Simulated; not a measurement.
# Molecular dynamics, with input and output: BSiH$_{5}$Cl$_{2}$O (part 1 of 5)

The run: molecular dynamics of BSiH$_{5}$Cl$_{2}$O. Method and program: RKS BHLYP/6-31G*.

It belongs to a series of runs on one base structure; here: dynamics from the highest image of the converged band. Figures and captions count atoms from 1; the log counts them from 0 in places.

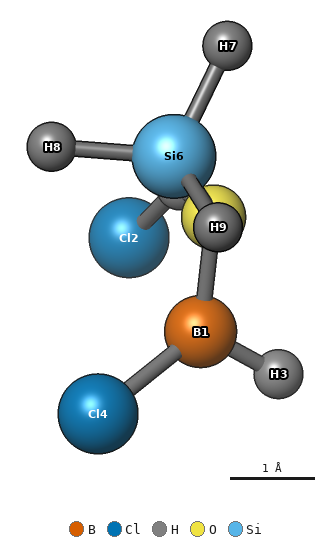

Figure 1. The starting structure (ball-and-stick view, seen at an oblique angle; atoms are numbered from 1 in the order of the input). Bond lengths as drawn: B–Cl 1.76 Å, B–H 1.17 Å, B–O 1.46 Å, Cl–H 1.59 Å, H–O 1.18 Å, H–Si 1.47 Å and O–Si 1.71 Å.

### Input
```yaml
crystal:
  periodic: [false, false, false]
  atoms:
    - { symbol: B, position_ang: [-0.077904, -0.197199, -0.107083] }
    - { symbol: Cl, position_ang: [-0.129275, -0.037045, 2.241164] }
    - { symbol: H, position_ang: [0.922914, 0.381983, -0.300917] }
    - { symbol: Cl, position_ang: [-1.580056, 0.35531, -0.844399] }
    - { symbol: O, position_ang: [0.009438, -1.62194, 0.196849] }
    - { symbol: Si, position_ang: [-0.886856, -2.954215, -0.401605] }
    - { symbol: H, position_ang: [-0.172627, -4.126329, 0.113865] }
    - { symbol: H, position_ang: [-2.257677, -2.895002, 0.114283] }
    - { symbol: H, position_ang: [-0.837102, -2.874392, -1.86377] }
    - { symbol: H, position_ang: [0.034345, -1.33567, 1.342815] }
basis:
  gaussian: { orbitals: "6-31G*" }
hamiltonian:
  xc: { name: BHLYP }
md:
  timestep: 0.5
  n_steps: 200
  ensemble: nve
  temperature: 100.0
  initial_velocities: maxwell_boltzmann
  seed: 4205
```

Hardware: 2 threads of Intel Xeon (Granite Rapids), 32 GiB of memory available, shared host.

Launched with:
```bash
dft run input.yaml --threads 2 --pin off --max-ram 3072MiB --backend cpu --events-out ev --progress --plain --runs-dir out
```

### The program's output
```
Engine: dft, x86_64-unknown-linux-gnu
Functional definition: BHLYP
  parameter a = 0.5
  exchange = (1 - a)*b88_x + a*exact_x
  correlation = lyp_c
1021 factors; integrals over basis functions are off by at most 7.0e-4 eV
mean field evaluation 1: about -35724.8304 eV, gradient 3.3e1 eV
mean field evaluation 2: about -35724.9656 eV, gradient 3.4e1 eV
mean field evaluation 4: about -35726.8328 eV, gradient 1.4e0 eV
mean field evaluation 8: about -35726.8954 eV, gradient 1.3e-2 eV
mean field -35726.89544845 eV, -1312.9391911712 hartree, gradient 4.3e-5 eV, S^2 0.000000; 0 other end points of the search recorded, 0 dependent functions left out
the calculation of the forces begins
reference -35726.89563326 eV, -1312.9391979626 hartree; 33, 33 occupied and 64, 64 virtual orbitals, 1021 factors
md step     0: t =     0.00 fs  T =   100.0 K  F+E_penalty+E_count = -35726.89544845 eV  E_kin = 0.103408 eV  conserved = -35726.79204045 eV  (25 SCF iters)
these checks for a lower state are left out or cut short: starts, cluster_reference, orbital_swaps, neighbouring_geometries, increment
1021 factors; integrals over basis functions are off by at most 7.1e-4 eV
mean field evaluation 16: about -35726.8353 eV, gradient 4.3e-1 eV
mean field -35726.89325367 eV, -1312.9391105143 hartree, gradient 8.1e-6 eV, S^2 0.000000; 0 other end points of the search recorded, 0 dependent functions left out
the calculation of the forces begins
reference -35726.89343850 eV, -1312.9391173067 hartree; 33, 33 occupied and 64, 64 virtual orbitals, 1021 factors
md step     1: t =     0.50 fs  T =    97.9 K  F+E_penalty+E_count = -35726.89325367 eV  E_kin = 0.101248 eV  conserved = -35726.79200599 eV  (25 SCF iters)
[... from here on the SCF iterations and repeated set-up lines of each step are left out, up to the last step ...]
md step     2: t =     1.00 fs  T =    92.1 K  F+E_penalty+E_count = -35726.88716705 eV  E_kin = 0.095235 eV  conserved = -35726.79193211 eV  (25 SCF iters)
md step     3: t =     1.50 fs  T =    83.6 K  F+E_penalty+E_count = -35726.87832262 eV  E_kin = 0.086486 eV  conserved = -35726.79183649 eV  (25 SCF iters)
md step     4: t =     2.00 fs  T =    74.0 K  F+E_penalty+E_count = -35726.86821002 eV  E_kin = 0.076472 eV  conserved = -35726.79173846 eV  (24 SCF iters)
md step     5: t =     2.50 fs  T =    64.5 K  F+E_penalty+E_count = -35726.85837069 eV  E_kin = 0.066716 eV  conserved = -35726.79165488 eV  (24 SCF iters)
md step     6: t =     3.00 fs  T =    56.6 K  F+E_penalty+E_count = -35726.85012686 eV  E_kin = 0.058529 eV  conserved = -35726.79159822 eV  (25 SCF iters)
md step     7: t =     3.50 fs  T =    51.1 K  F+E_penalty+E_count = -35726.84437937 eV  E_kin = 0.052804 eV  conserved = -35726.79157526 eV  (24 SCF iters)
md step     8: t =     4.00 fs  T =    48.3 K  F+E_penalty+E_count = -35726.84149494 eV  E_kin = 0.049908 eV  conserved = -35726.79158722 eV  (25 SCF iters)
md step     9: t =     4.50 fs  T =    48.0 K  F+E_penalty+E_count = -35726.84128734 eV  E_kin = 0.049658 eV  conserved = -35726.79162943 eV  (25 SCF iters)
md step    10: t =     5.00 fs  T =    49.7 K  F+E_penalty+E_count = -35726.84309167 eV  E_kin = 0.051399 eV  conserved = -35726.79169240 eV  (25 SCF iters)
md step    11: t =     5.50 fs  T =    52.4 K  F+E_penalty+E_count = -35726.84591887 eV  E_kin = 0.054156 eV  conserved = -35726.79176280 eV  (25 SCF iters)
md step    12: t =     6.00 fs  T =    55.0 K  F+E_penalty+E_count = -35726.84867093 eV  E_kin = 0.056845 eV  conserved = -35726.79182546 eV  (25 SCF iters)
md step    13: t =     6.50 fs  T =    56.6 K  F+E_penalty+E_count = -35726.85038381 eV  E_kin = 0.058518 eV  conserved = -35726.79186583 eV  (25 SCF iters)
md step    14: t =     7.00 fs  T =    56.7 K  F+E_penalty+E_count = -35726.85045545 eV  E_kin = 0.058582 eV  conserved = -35726.79187336 eV  (25 SCF iters)
md step    15: t =     7.50 fs  T =    55.1 K  F+E_penalty+E_count = -35726.84880974 eV  E_kin = 0.056966 eV  conserved = -35726.79184398 eV  (25 SCF iters)
md step    16: t =     8.00 fs  T =    52.4 K  F+E_penalty+E_count = -35726.84595482 eV  E_kin = 0.054173 eV  conserved = -35726.79178198 eV  (25 SCF iters)
md step    17: t =     8.50 fs  T =    49.5 K  F+E_penalty+E_count = -35726.84291237 eV  E_kin = 0.051214 eV  conserved = -35726.79169858 eV  (25 SCF iters)
md step    18: t =     9.00 fs  T =    47.8 K  F+E_penalty+E_count = -35726.84102991 eV  E_kin = 0.049419 eV  conserved = -35726.79161085 eV  (25 SCF iters)
md step    19: t =     9.50 fs  T =    48.5 K  F+E_penalty+E_count = -35726.84171206 eV  E_kin = 0.050175 eV  conserved = -35726.79153701 eV  (25 SCF iters)
md step    20: t =    10.00 fs  T =    52.8 K  F+E_penalty+E_count = -35726.84613640 eV  E_kin = 0.054645 eV  conserved = -35726.79149166 eV  (26 SCF iters)
md step    21: t =    10.50 fs  T =    61.4 K  F+E_penalty+E_count = -35726.85502587 eV  E_kin = 0.063544 eV  conserved = -35726.79148224 eV  (25 SCF iters)
md step    22: t =    11.00 fs  T =    74.5 K  F+E_penalty+E_count = -35726.86853811 eV  E_kin = 0.077031 eV  conserved = -35726.79150712 eV  (26 SCF iters)
md step    23: t =    11.50 fs  T =    91.6 K  F+E_penalty+E_count = -35726.88630189 eV  E_kin = 0.094747 eV  conserved = -35726.79155480 eV  (26 SCF iters)
md step    24: t =    12.00 fs  T =   112.2 K  F+E_penalty+E_count = -35726.90759269 eV  E_kin = 0.115981 eV  conserved = -35726.79161131 eV  (31 SCF iters)
md step    25: t =    12.50 fs  T =   135.3 K  F+E_penalty+E_count = -35726.93156896 eV  E_kin = 0.139905 eV  conserved = -35726.79166351 eV  (31 SCF iters)
md step    26: t =    13.00 fs  T =   160.3 K  F+E_penalty+E_count = -35726.95748000 eV  E_kin = 0.165771 eV  conserved = -35726.79170907 eV  (31 SCF iters)
md step    27: t =    13.50 fs  T =   186.6 K  F+E_penalty+E_count = -35726.98472920 eV  E_kin = 0.192970 eV  conserved = -35726.79175929 eV  (30 SCF iters)
md step    28: t =    14.00 fs  T =   213.6 K  F+E_penalty+E_count = -35727.01273479 eV  E_kin = 0.220895 eV  conserved = -35726.79183957 eV  (30 SCF iters)
md step    29: t =    14.50 fs  T =   240.4 K  F+E_penalty+E_count = -35727.04059598 eV  E_kin = 0.248616 eV  conserved = -35726.79197952 eV  (30 SCF iters)
md step    30: t =    15.00 fs  T =   265.5 K  F+E_penalty+E_count = -35727.06669805 eV  E_kin = 0.274502 eV  conserved = -35726.79219560 eV  (30 SCF iters)
md step    31: t =    15.50 fs  T =   286.3 K  F+E_penalty+E_count = -35727.08852832 eV  E_kin = 0.296066 eV  conserved = -35726.79246262 eV  (30 SCF iters)
md step    32: t =    16.00 fs  T =   300.2 K  F+E_penalty+E_count = -35727.10310810 eV  E_kin = 0.310423 eV  conserved = -35726.79268531 eV  (31 SCF iters)
md step    33: t =    16.50 fs  T =   305.3 K  F+E_penalty+E_count = -35727.10839783 eV  E_kin = 0.315692 eV  conserved = -35726.79270625 eV  (30 SCF iters)
md step    34: t =    17.00 fs  T =   302.8 K  F+E_penalty+E_count = -35727.10552309 eV  E_kin = 0.313143 eV  conserved = -35726.79238010 eV  (31 SCF iters)
md step    35: t =    17.50 fs  T =   298.8 K  F+E_penalty+E_count = -35727.10066348 eV  E_kin = 0.308943 eV  conserved = -35726.79172004 eV  (31 SCF iters)
md step    36: t =    18.00 fs  T =   303.2 K  F+E_penalty+E_count = -35727.10451858 eV  E_kin = 0.313508 eV  conserved = -35726.79101045 eV  (31 SCF iters)
md step    37: t =    18.50 fs  T =   326.1 K  F+E_penalty+E_count = -35727.12795431 eV  E_kin = 0.337256 eV  conserved = -35726.79069793 eV  (31 SCF iters)
md step    38: t =    19.00 fs  T =   371.8 K  F+E_penalty+E_count = -35727.17554686 eV  E_kin = 0.384486 eV  conserved = -35726.79106085 eV  (26 SCF iters)
md step    39: t =    19.50 fs  T =   434.9 K  F+E_penalty+E_count = -35727.24170380 eV  E_kin = 0.449747 eV  conserved = -35726.79195664 eV  (31 SCF iters)
md step    40: t =    20.00 fs  T =   502.7 K  F+E_penalty+E_count = -35727.31280972 eV  E_kin = 0.519874 eV  conserved = -35726.79293533 eV  (31 SCF iters)
md step    41: t =    20.50 fs  T =   561.1 K  F+E_penalty+E_count = -35727.37381002 eV  E_kin = 0.580225 eV  conserved = -35726.79358529 eV  (31 SCF iters)
md step    42: t =    21.00 fs  T =   600.2 K  F+E_penalty+E_count = -35727.41440355 eV  E_kin = 0.620652 eV  conserved = -35726.79375160 eV  (31 SCF iters)
md step    43: t =    21.50 fs  T =   617.1 K  F+E_penalty+E_count = -35727.43159087 eV  E_kin = 0.638079 eV  conserved = -35726.79351177 eV  (31 SCF iters)
md step    44: t =    22.00 fs  T =   614.8 K  F+E_penalty+E_count = -35727.42875154 eV  E_kin = 0.635717 eV  conserved = -35726.79303418 eV  (31 SCF iters)
md step    45: t =    22.50 fs  T =   600.2 K  F+E_penalty+E_count = -35727.41317946 eV  E_kin = 0.620704 eV  conserved = -35726.79247580 eV  (31 SCF iters)
md step    46: t =    23.00 fs  T =   581.9 K  F+E_penalty+E_count = -35727.39364479 eV  E_kin = 0.601697 eV  conserved = -35726.79194789 eV  (31 SCF iters)
md step    47: t =    23.50 fs  T =   567.7 K  F+E_penalty+E_count = -35727.37858547 eV  E_kin = 0.587064 eV  conserved = -35726.79152177 eV  (31 SCF iters)
md step    48: t =    24.00 fs  T =   564.4 K  F+E_penalty+E_count = -35727.37489301 eV  E_kin = 0.583647 eV  conserved = -35726.79124616 eV  (31 SCF iters)
md step    49: t =    24.50 fs  T =   576.3 K  F+E_penalty+E_count = -35727.38706655 eV  E_kin = 0.595909 eV  conserved = -35726.79115772 eV  (31 SCF iters)
md step    50: t =    25.00 fs  T =   604.7 K  F+E_penalty+E_count = -35727.41658810 eV  E_kin = 0.625306 eV  conserved = -35726.79128233 eV  (31 SCF iters)
md step    51: t =    25.50 fs  T =   647.8 K  F+E_penalty+E_count = -35727.46151232 eV  E_kin = 0.669886 eV  conserved = -35726.79162643 eV  (31 SCF iters)
md step    52: t =    26.00 fs  T =   700.4 K  F+E_penalty+E_count = -35727.51639184 eV  E_kin = 0.724227 eV  conserved = -35726.79216496 eV  (31 SCF iters)
md step    53: t =    26.50 fs  T =   754.2 K  F+E_penalty+E_count = -35727.57273618 eV  E_kin = 0.779914 eV  conserved = -35726.79282174 eV  (31 SCF iters)
md step    54: t =    27.00 fs  T =   799.6 K  F+E_penalty+E_count = -35727.62030415 eV  E_kin = 0.826861 eV  conserved = -35726.79344347 eV  (31 SCF iters)
md step    55: t =    27.50 fs  T =   827.5 K  F+E_penalty+E_count = -35727.64954699 eV  E_kin = 0.855746 eV  conserved = -35726.79380141 eV  (25 SCF iters)
md step    56: t =    28.00 fs  T =   833.1 K  F+E_penalty+E_count = -35727.65512713 eV  E_kin = 0.861476 eV  conserved = -35726.79365066 eV  (31 SCF iters)
md step    57: t =    28.50 fs  T =   818.7 K  F+E_penalty+E_count = -35727.63948048 eV  E_kin = 0.846586 eV  conserved = -35726.79289492 eV  (31 SCF iters)
md step    58: t =    29.00 fs  T =   795.1 K  F+E_penalty+E_count = -35727.61399176 eV  E_kin = 0.822215 eV  conserved = -35726.79177679 eV  (31 SCF iters)
md step    59: t =    29.50 fs  T =   777.8 K  F+E_penalty+E_count = -35727.59518777 eV  E_kin = 0.804317 eV  conserved = -35726.79087043 eV  (30 SCF iters)
md step    60: t =    30.00 fs  T =   779.0 K  F+E_penalty+E_count = -35727.59631958 eV  E_kin = 0.805596 eV  conserved = -35726.79072370 eV  (30 SCF iters)
md step    61: t =    30.50 fs  T =   800.9 K  F+E_penalty+E_count = -35727.61955635 eV  E_kin = 0.828162 eV  conserved = -35726.79139474 eV  (31 SCF iters)
md step    62: t =    31.00 fs  T =   834.3 K  F+E_penalty+E_count = -35727.65513446 eV  E_kin = 0.862723 eV  conserved = -35726.79241121 eV  (30 SCF iters)
md step    63: t =    31.50 fs  T =   865.3 K  F+E_penalty+E_count = -35727.68803573 eV  E_kin = 0.894841 eV  conserved = -35726.79319503 eV  (30 SCF iters)
md step    64: t =    32.00 fs  T =   882.8 K  F+E_penalty+E_count = -35727.70639178 eV  E_kin = 0.912932 eV  conserved = -35726.79346008 eV  (31 SCF iters)
md step    65: t =    32.50 fs  T =   882.6 K  F+E_penalty+E_count = -35727.70591648 eV  E_kin = 0.912655 eV  conserved = -35726.79326183 eV  (31 SCF iters)
md step    66: t =    33.00 fs  T =   867.0 K  F+E_penalty+E_count = -35727.68940001 eV  E_kin = 0.896573 eV  conserved = -35726.79282733 eV  (31 SCF iters)
md step    67: t =    33.50 fs  T =   842.6 K  F+E_penalty+E_count = -35727.66360791 eV  E_kin = 0.871275 eV  conserved = -35726.79233254 eV  (32 SCF iters)
md step    68: t =    34.00 fs  T =   816.6 K  F+E_penalty+E_count = -35727.63629153 eV  E_kin = 0.844378 eV  conserved = -35726.79191349 eV  (32 SCF iters)
md step    69: t =    34.50 fs  T =   795.4 K  F+E_penalty+E_count = -35727.61415456 eV  E_kin = 0.822549 eV  conserved = -35726.79160544 eV  (32 SCF iters)
md step    70: t =    35.00 fs  T =   783.9 K  F+E_penalty+E_count = -35727.60205183 eV  E_kin = 0.810612 eV  conserved = -35726.79143990 eV  (32 SCF iters)
md step    71: t =    35.50 fs  T =   784.6 K  F+E_penalty+E_count = -35727.60271505 eV  E_kin = 0.811317 eV  conserved = -35726.79139766 eV  (25 SCF iters)
md step    72: t =    36.00 fs  T =   798.2 K  F+E_penalty+E_count = -35727.61685171 eV  E_kin = 0.825377 eV  conserved = -35726.79147498 eV  (26 SCF iters)
md step    73: t =    36.50 fs  T =   823.4 K  F+E_penalty+E_count = -35727.64317328 eV  E_kin = 0.851496 eV  conserved = -35726.79167691 eV  (32 SCF iters)
md step    74: t =    37.00 fs  T =   857.1 K  F+E_penalty+E_count = -35727.67835312 eV  E_kin = 0.886345 eV  conserved = -35726.79200816 eV  (32 SCF iters)
md step    75: t =    37.50 fs  T =   894.1 K  F+E_penalty+E_count = -35727.71702790 eV  E_kin = 0.924574 eV  conserved = -35726.79245355 eV  (32 SCF iters)
md step    76: t =    38.00 fs  T =   927.6 K  F+E_penalty+E_count = -35727.75215883 eV  E_kin = 0.959216 eV  conserved = -35726.79294239 eV  (31 SCF iters)
md step    77: t =    38.50 fs  T =   950.5 K  F+E_penalty+E_count = -35727.77624464 eV  E_kin = 0.982924 eV  conserved = -35726.79332074 eV  (32 SCF iters)
md step    78: t =    39.00 fs  T =   957.8 K  F+E_penalty+E_count = -35727.78376207 eV  E_kin = 0.990399 eV  conserved = -35726.79336291 eV  (31 SCF iters)
md step    79: t =    39.50 fs  T =   949.3 K  F+E_penalty+E_count = -35727.77451920 eV  E_kin = 0.981636 eV  conserved = -35726.79288336 eV  (31 SCF iters)
md step    80: t =    40.00 fs  T =   932.5 K  F+E_penalty+E_count = -35727.75617362 eV  E_kin = 0.964230 eV  conserved = -35726.79194316 eV  (30 SCF iters)
md step    81: t =    40.50 fs  T =   920.6 K  F+E_penalty+E_count = -35727.74298466 eV  E_kin = 0.952006 eV  conserved = -35726.79097848 eV  (30 SCF iters)
md step    82: t =    41.00 fs  T =   927.0 K  F+E_penalty+E_count = -35727.74921611 eV  E_kin = 0.958614 eV  conserved = -35726.79060229 eV  (31 SCF iters)
md step    83: t =    41.50 fs  T =   956.6 K  F+E_penalty+E_count = -35727.78028979 eV  E_kin = 0.989179 eV  conserved = -35726.79111029 eV  (31 SCF iters)
md step    84: t =    42.00 fs  T =  1002.2 K  F+E_penalty+E_count = -35727.82860138 eV  E_kin = 1.036405 eV  conserved = -35726.79219673 eV  (31 SCF iters)
md step    85: t =    42.50 fs  T =  1048.9 K  F+E_penalty+E_count = -35727.87787854 eV  E_kin = 1.084651 eV  conserved = -35726.79322738 eV  (31 SCF iters)
md step    86: t =    43.00 fs  T =  1081.7 K  F+E_penalty+E_count = -35727.91234773 eV  E_kin = 1.118605 eV  conserved = -35726.79374280 eV  (31 SCF iters)
md step    87: t =    43.50 fs  T =  1092.8 K  F+E_penalty+E_count = -35727.92368721 eV  E_kin = 1.130016 eV  conserved = -35726.79367146 eV  (31 SCF iters)
md step    88: t =    44.00 fs  T =  1082.3 K  F+E_penalty+E_count = -35727.91244076 eV  E_kin = 1.119232 eV  conserved = -35726.79320873 eV  (31 SCF iters)
md step    89: t =    44.50 fs  T =  1056.8 K  F+E_penalty+E_count = -35727.88536830 eV  E_kin = 1.092765 eV  conserved = -35726.79260288 eV  (26 SCF iters)
md step    90: t =    45.00 fs  T =  1024.8 K  F+E_penalty+E_count = -35727.85174452 eV  E_kin = 1.059709 eV  conserved = -35726.79203555 eV  (32 SCF iters)
md step    91: t =    45.50 fs  T =   995.0 K  F+E_penalty+E_count = -35727.82049399 eV  E_kin = 1.028893 eV  conserved = -35726.79160068 eV  (32 SCF iters)
md step    92: t =    46.00 fs  T =   974.1 K  F+E_penalty+E_count = -35727.79860530 eV  E_kin = 1.007275 eV  conserved = -35726.79133003 eV  (25 SCF iters)
md step    93: t =    46.50 fs  T =   966.3 K  F+E_penalty+E_count = -35727.79050140 eV  E_kin = 0.999274 eV  conserved = -35726.79122698 eV  (25 SCF iters)
md step    94: t =    47.00 fs  T =   973.4 K  F+E_penalty+E_count = -35727.79789100 eV  E_kin = 1.006601 eV  conserved = -35726.79128959 eV  (25 SCF iters)
md step    95: t =    47.50 fs  T =   994.4 K  F+E_penalty+E_count = -35727.81976498 eV  E_kin = 1.028247 eV  conserved = -35726.79151800 eV  (25 SCF iters)
md step    96: t =    48.00 fs  T =  1025.6 K  F+E_penalty+E_count = -35727.85241401 eV  E_kin = 1.060504 eV  conserved = -35726.79190990 eV  (32 SCF iters)
md step    97: t =    48.50 fs  T =  1060.9 K  F+E_penalty+E_count = -35727.88954258 eV  E_kin = 1.097100 eV  conserved = -35726.79244285 eV  (32 SCF iters)
md step    98: t =    49.00 fs  T =  1092.5 K  F+E_penalty+E_count = -35727.92274885 eV  E_kin = 1.129705 eV  conserved = -35726.79304345 eV  (31 SCF iters)
md step    99: t =    49.50 fs  T =  1111.4 K  F+E_penalty+E_count = -35727.94280083 eV  E_kin = 1.149242 eV  conserved = -35726.79355864 eV  (32 SCF iters)
md step   100: t =    50.00 fs  T =  1110.5 K  F+E_penalty+E_count = -35727.94210373 eV  E_kin = 1.148348 eV  conserved = -35726.79375535 eV  (32 SCF iters)
md step   101: t =    50.50 fs  T =  1087.8 K  F+E_penalty+E_count = -35727.91824694 eV  E_kin = 1.124845 eV  conserved = -35726.79340216 eV  (31 SCF iters)
md step   102: t =    51.00 fs  T =  1049.1 K  F+E_penalty+E_count = -35727.87727759 eV  E_kin = 1.084818 eV  conserved = -35726.79245925 eV  (30 SCF iters)
md step   103: t =    51.50 fs  T =  1008.3 K  F+E_penalty+E_count = -35727.83390931 eV  E_kin = 1.042642 eV  conserved = -35726.79126685 eV  (31 SCF iters)
md step   104: t =    52.00 fs  T =   982.2 K  F+E_penalty+E_count = -35727.80619194 eV  E_kin = 1.015725 eV  conserved = -35726.79046722 eV  (30 SCF iters)
md step   105: t =    52.50 fs  T =   982.0 K  F+E_penalty+E_count = -35727.80607506 eV  E_kin = 1.015518 eV  conserved = -35726.79055681 eV  (30 SCF iters)
md step   106: t =    53.00 fs  T =  1006.5 K  F+E_penalty+E_count = -35727.83228820 eV  E_kin = 1.040836 eV  conserved = -35726.79145178 eV  (31 SCF iters)
md step   107: t =    53.50 fs  T =  1043.4 K  F+E_penalty+E_count = -35727.87151602 eV  E_kin = 1.078942 eV  conserved = -35726.79257409 eV  (26 SCF iters)
md step   108: t =    54.00 fs  T =  1076.7 K  F+E_penalty+E_count = -35727.90669839 eV  E_kin = 1.113349 eV  conserved = -35726.79334956 eV  (31 SCF iters)
md step   109: t =    54.50 fs  T =  1094.7 K  F+E_penalty+E_count = -35727.92557199 eV  E_kin = 1.132015 eV  conserved = -35726.79355717 eV  (31 SCF iters)
md step   110: t =    55.00 fs  T =  1093.7 K  F+E_penalty+E_count = -35727.92429303 eV  E_kin = 1.130988 eV  conserved = -35726.79330472 eV  (32 SCF iters)
md step   111: t =    55.50 fs  T =  1076.7 K  F+E_penalty+E_count = -35727.90617541 eV  E_kin = 1.113354 eV  conserved = -35726.79282172 eV  (32 SCF iters)
```

The BHLYP/6-31G* dynamics run behind this (10 atoms in its input) took 5.5 min (wall time) on 2 threads of Intel Xeon 6975P-C (Granite Rapids). The machine was shared, so the time is rough. The program was a development build.
